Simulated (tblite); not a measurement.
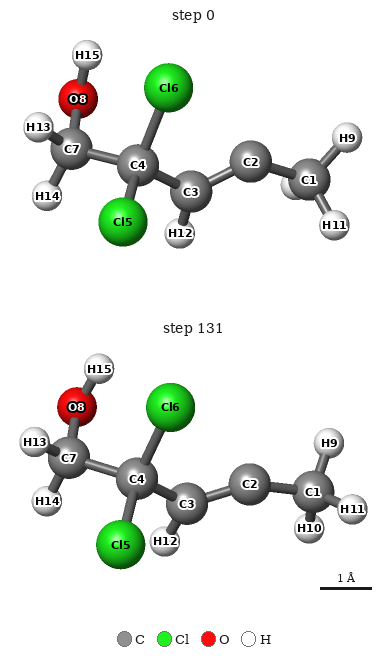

The structure of C5H7Cl2O (multiplicity 2) before (top) and after (bottom) a relaxation, at one scale.

A ball-and-stick model, seen at a tilt.

Level of theory: GFN2-xTB geometry optimisation, gas phase (tblite). 

### Summarise the run.

Over 131 geometry steps the energy falls by 9.86 kcal/mol. H11 moves most after the best rigid fit: 0.73 Å. By element the largest moves are H 0.73 Å, Cl 0.25 Å, C 0.23 Å, O 0.12 Å. Near-neighbour distances that change, for instance: C2–Cl6 2.745 → 2.931 Å, C1–H9 1.125 → 1.090 Å, O8–H15 0.999 → 0.967 Å, C1–C2 1.478 → 1.446 Å. Bond angles that change, for instance: C1–C2–C3 126.4° → 145.3°, C4–C3–H12 120.4° → 112.0°, O8–C7–H14 113.0° → 106.5°. Groups turn about C1–C2 by about 45°. The run took 1.1 s on 1 thread of Arm Neoverse V1, on a shared host.
